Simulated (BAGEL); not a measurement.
**CH2FNS (SMILES [H]/N=C(/F)S) at HF/STO-3G (density fitting with qzvpp-jkfit)**

What is the vertical ionisation energy of CH2FNS at HF/STO-3G (density fitting with qzvpp-jkfit)? 

The results are computed with BAGEL 1.2.2.

2 further runs of the same task are left out: 2 set aside as unsound or not needed.

## 1. The system as given

CH2FNS has 6 atoms, charge 0, and is taken as a singlet. As SMILES, `[H]/N=C(/F)S`. The shape is that of a PBE0-D4/def2-TZVP optimisation. This is one conformer, not always the lowest.

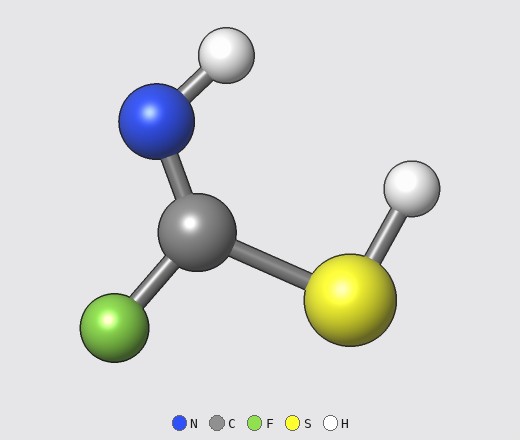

The structure, seen from a chosen angle (nitrogen blue, carbon grey, fluorine green, sulfur yellow, hydrogen white).

## 2. A single-point energy at HF/STO-3G (density fitting with qzvpp-jkfit)

Input file hf.json:

```json
{ "bagel" : [

{
  "title" : "molecule",
  "basis" : "sto-3g",
  "df_basis" : "qzvpp-jkfit",
  "angstrom" : "true",
  "geometry" : [
    { "atom" : "N", "xyz" : [    0.950900,   -0.133600,   -0.831100 ] },
    { "atom" : "C", "xyz" : [    0.296700,   -0.460400,    0.174500 ] },
    { "atom" : "F", "xyz" : [    0.690600,   -1.513300,    0.888300 ] },
    { "atom" : "S", "xyz" : [   -1.148300,    0.183500,    0.953900 ] },
    { "atom" : "H", "xyz" : [    0.576100,    0.677000,   -1.308300 ] },
    { "atom" : "H", "xyz" : [   -1.323900,    1.182700,    0.076600 ] }
  ]
},
{ "title" : "hf" },
{ "title" : "print", "file" : "orbitals.molden", "orbitals" : "true" }

]}
```

Run with:

```bash
$ BAGEL_NUM_THREADS=1 BAGEL hf.json > hf.out
```

Standard output:

```text
* using 1 threads per process

  ===============================================================
  ===============================================================

  *** Geometry ***

  { "atom" : "N", "xyz" : [      1.796941,     -0.252467,     -1.570551 ] },
  { "atom" : "C", "xyz" : [      0.560682,     -0.870030,      0.329757 ] },
  { "atom" : "F", "xyz" : [      1.305045,     -2.859723,      1.678644 ] },
  { "atom" : "S", "xyz" : [     -2.169973,      0.346765,      1.802610 ] },
  { "atom" : "H", "xyz" : [      1.088671,      1.279345,     -2.472329 ] },
  { "atom" : "H", "xyz" : [     -2.501808,      2.234979,      0.144753 ] },

  Number of auxiliary basis functions:      393

  Since a DF basis is specified, we compute 2- and 3-index integrals:
    o Being stored without compression. Storage requirement is 0.002 GB

  Number of basis functions:       26
  Number of electrons      :       40

    * METHOD: MOLECULE                             0.17

  *** RHF ***

  === Nuclear Repulsion ===
   155.3911460252

      * DIIS with orbital gradients will be used.

  === RHF iteration (sto-3g) ===
      0       -583.32638761          0.02708553           0.01
      1       -583.43918755          0.01376139           0.01
      2       -583.47021201          0.00182579           0.01
      3       -583.47168167          0.00079301           0.01
      4       -583.47204092          0.00022423           0.01
      5       -583.47207552          0.00004768           0.01
      6       -583.47207679          0.00001069           0.01
      7       -583.47207684          0.00000242           0.01
      8       -583.47207684          0.00000078           0.01
      9       -583.47207684          0.00000022           0.01
     10       -583.47207684          0.00000005           0.01
     11       -583.47207684          0.00000001           0.01
     12       -583.47207684          0.00000001           0.01
    * SCF iteration converged.

    * Permanent dipole moment:
           (    0.733705,    -0.749619,     0.050410) a.u.

    * METHOD: HF                                   0.23

    * METHOD: PRINT                                0.00

  ===============================================================
```

Wall time 0.64 s (1 thread of Intel Xeon Platinum 8488C (Sapphire Rapids), shared host).

## 3. The doublet cation at the same level

Input file hf.json:

```json
{ "bagel": [

{
  "title": "molecule",
  "basis": "sto-3g",
  "df_basis": "qzvpp-jkfit",
  "angstrom": true,
  "geometry": [
    { "atom": "N", "xyz": [    0.950900,   -0.133600,   -0.831100 ] },
    { "atom": "C", "xyz": [    0.296700,   -0.460400,    0.174500 ] },
    { "atom": "F", "xyz": [    0.690600,   -1.513300,    0.888300 ] },
    { "atom": "S", "xyz": [   -1.148300,    0.183500,    0.953900 ] },
    { "atom": "H", "xyz": [    0.576100,    0.677000,   -1.308300 ] },
    { "atom": "H", "xyz": [   -1.323900,    1.182700,    0.076600 ] }
  ]
},
{ "title": "uhf", "charge": 1, "nopen": 1 },
{ "title": "print", "file": "orbitals.molden", "orbitals": true }

]}
```

Run with:

```bash
$ BAGEL_NUM_THREADS=1 BAGEL hf.json > hf.out
```

Standard output:

```text
* using 1 threads per process

  ===============================================================
  ===============================================================

  *** Geometry ***

  { "atom" : "N", "xyz" : [      1.796941,     -0.252467,     -1.570551 ] },
  { "atom" : "C", "xyz" : [      0.560682,     -0.870030,      0.329757 ] },
  { "atom" : "F", "xyz" : [      1.305045,     -2.859723,      1.678644 ] },
  { "atom" : "S", "xyz" : [     -2.169973,      0.346765,      1.802610 ] },
  { "atom" : "H", "xyz" : [      1.088671,      1.279345,     -2.472329 ] },
  { "atom" : "H", "xyz" : [     -2.501808,      2.234979,      0.144753 ] },

  Number of auxiliary basis functions:      393

  Since a DF basis is specified, we compute 2- and 3-index integrals:
    o Being stored without compression. Storage requirement is 0.002 GB

  Number of basis functions:       26
  Number of electrons      :       40

    * METHOD: MOLECULE                             0.11

  *** Open-shell HF ***

  === Nuclear Repulsion ===
   155.3911460252

      * DIIS with orbital gradients will be used.

  === UHF iteration (sto-3g) ===
      0       -583.03228271          0.05685207           0.02
      1       -583.16289168          0.03149212           0.02
      2       -583.19566840          0.01782345           0.02
      3       -583.21094515          0.00202077           0.02
      4       -583.21372607          0.00083880           0.02
      5       -583.21540972          0.00052465           0.02
      6       -583.21672637          0.00046773           0.03
      7       -583.21821067          0.00035765           0.02
      8       -583.21910053          0.00014451           0.02
      9       -583.21920560          0.00006860           0.02
     10       -583.21921782          0.00002956           0.02
     11       -583.21921925          0.00000907           0.02
     12       -583.21921932          0.00000281           0.02
     13       -583.21921933          0.00000064           0.03
     14       -583.21921933          0.00000020           0.02
     15       -583.21921933          0.00000008           0.02
     16       -583.21921933          0.00000004           0.02
     17       -583.21921933          0.00000002           0.02
     18       -583.21921933          0.00000001           0.02
    * SCF iteration converged.

    * S^2 (UHF) is 1.0016

    * Permanent dipole moment:
           (    1.592403,    -1.665433,     0.150067) a.u.

    * METHOD: UHF                                  0.48

    * METHOD: PRINT                                0.00

  ===============================================================
```

It took 0.83 s on 1 thread of Intel Xeon Platinum 8488C (Sapphire Rapids), shared host.

## 4. What came out

At HF/STO-3G (density fitting with qzvpp-jkfit):

```
                                          quantity          value
                      singlet CH2FNS: total energy  -583.47208 Eh
                     singlet CH2FNS: dipole moment         2.67 D
                       singlet CH2FNS: HOMO energy       -8.03 eV
                       singlet CH2FNS: LUMO energy        8.39 eV
                     singlet CH2FNS: HOMO–LUMO gap       16.42 eV
                      doublet cation: total energy  -583.21922 Eh
                              doublet cation: ⟨S²⟩          1.002
vertical ionisation energy (to the doublet cation)       6.881 eV
```

**Reading.** Removing an electron at fixed nuclei costs 6.88 eV (664 kJ/mol). The negative HOMO energy of the first species, 8.03 eV, lies 1.15 eV above that difference. In a minimal basis such a difference can be off by several eV, whatever the method. ⟨S²⟩ (doublet cation) is 1.00 where a pure doublet has 0.75: the reference is spin-contaminated.
